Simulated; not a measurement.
# Calculations on C$_{2}$H$_{6}$N

## 1. Relaxation

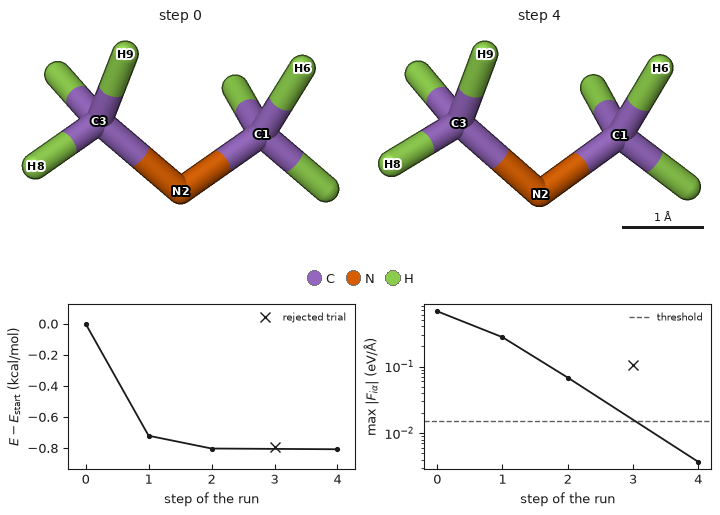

First and last geometry of a relaxation of C2H6N (charge −1), with the history of the run. Style: stick. Shown at a tilt.

The run was meant to prepare an end point of a later path (torsion) calculation, from a guessed geometry; whether the relaxed structure still is that end point isn't judged here.

Theory: RKS r2SCAN-D4/def2-SVP. Set-up: no spin polarisation; force threshold 0.015 eV/Å; at most 40 steps.

> Read the history and describe the run.

It converged. Over 3 accepted moves (4 points after the start) the energy falls by 0.81 kcal/mol. The largest force component goes from 0.67 to 0.0037 eV/Å. The line search rejected the trial step at point 3 of the run, counted from 0. The largest moves after the best rigid fit, 0.046 Å, are those of H atoms. By element the largest moves are H 0.046 Å, N 0.035 Å, C 0.023 Å. Among the contacts that change: C–H 1.100 → 1.117 Å, C–H 1.148 → 1.158 Å. Bond angles that change, for instance: N–C–H 110.2° → 112.8°, H–C–H 102.6° → 100.5°. Cost: 17 s on 1 thread of Arm Neoverse V1, on a shared host, peak memory 0.12 GiB.

Limits of the set-up: the basis has no diffuse functions, which an anion needs.

## 2. Relaxation

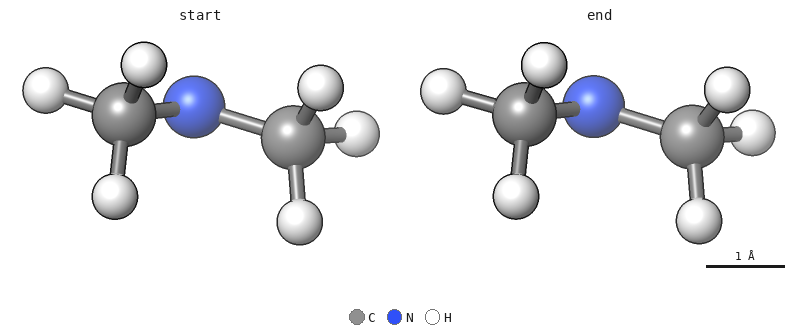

The structure of C₂H₆N (charge −1) before (left) and after (right) a relaxation, at one scale.

A ball-and-stick model, seen at a tilt.

The run was meant to prepare an end point of a later path (torsion) calculation, from a guessed geometry; whether the relaxed structure still is that end point isn't judged here.

All numbers below come from RKS r2SCAN-D4/def2-SVP.

Input file:
```yaml
crystal:
  periodic: [false, false, false]
  atoms:
    - { symbol: C, position_ang: [-0.21785, 0.81952, -0.77316] }
    - { symbol: "N", position_ang: [0.46128, -0.39258, -0.64587] }
    - { symbol: C, position_ang: [0.30885, -0.89677, 0.64557] }
    - { symbol: H, position_ang: [-1.34809, 0.77248, -0.57753] }
    - { symbol: H, position_ang: [-0.09791, 1.2175, -1.79147] }
    - { symbol: H, position_ang: [0.1259, 1.6521, -0.05993] }
    - { symbol: H, position_ang: [0.83679, -1.8971, 0.84834] }
    - { symbol: H, position_ang: [0.70924, -0.18449, 1.38182] }
    - { symbol: H, position_ang: [-0.77343, -1.11461, 0.96345] }
total_charge: -1
basis:
  gaussian: { orbitals: def2-SVP }
hamiltonian:
  xc: r2scan
  dispersion: d4
relax:
  f_tol: 0.015
  max_steps: 40
```

Command:
```bash
dft run input.yaml --threads 1 --pin off --max-ram 2048MiB --backend cpu --events-out ev --progress --plain --runs-dir out
```

Question: Describe what moved and what it gained.

Answer: After 4 geometry steps the energy has fallen by 2.90 kcal/mol. Largest force component: 1.4 eV/Å at the start, 0.0022 eV/Å at the end. H8 moves most after the best rigid fit: 0.100 Å. Largest moves by element: H 0.100 Å, N 0.039 Å, C 0.033 Å. Among the contacts that change: C3–H8 1.100 → 1.158 Å, C3–H7 1.149 → 1.116 Å, C1–H5 1.100 → 1.116 Å, C1–H4 1.148 → 1.158 Å. Bond angles that change, for instance: N2–C3–H8 110.2° → 116.3°, H8–C3–H9 106.3° → 100.5°, N2–C3–H7 115.3° → 112.8°.

Limits of the set-up: the basis has no diffuse functions, which an anion needs.

## 3. Path

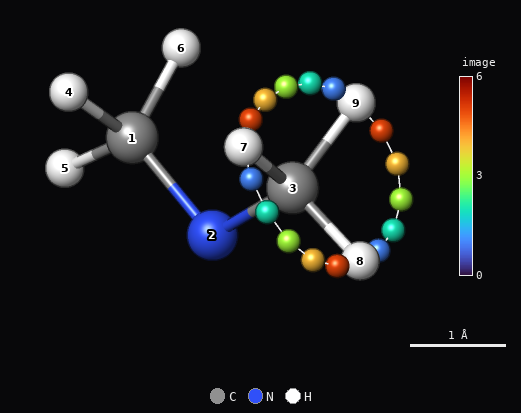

A search for the minimum-energy path of C₂H₆N (charge −1) by the nudged elastic band. Images are numbered from 0 (start) to 6 (end). The start is drawn whole; smaller spheres mark the moving atoms (H) in the later images, joined by lines and coloured by the number of the image. A ball-and-stick model, seen from a free direction.

Method: RKS r2SCAN-D4/def2-SVP. Run with 5 movable images; climbing image; force threshold 0.03 eV/Å; iteration limit 60; starting path through a guess of the saddle point.

> What moves, how far, and at what cost in energy?

The motion is a rotation about the N2–C3 bond by about 120°. No bond forms or breaks between the ends. Among the angles between lasting bonds that change up to the highest image: C1–N2–C3 108.4° → 112.2°, N2–C3–H8 112.8° → 116.1°. The barrier is about 0.263 eV in both directions, with image 3 at the top; the ends have the same energy. The band converged in 5 iterations, with a climbing image at the top. At the top, the vibrational analysis gives one imaginary mode (365i cm⁻¹), as a transition state must have.

Limits of the set-up: the basis has no diffuse functions, which an anion needs.

Cost: 86 s on 1 thread of Arm Neoverse V1, with other jobs on the host, peak memory 0.13 GiB.
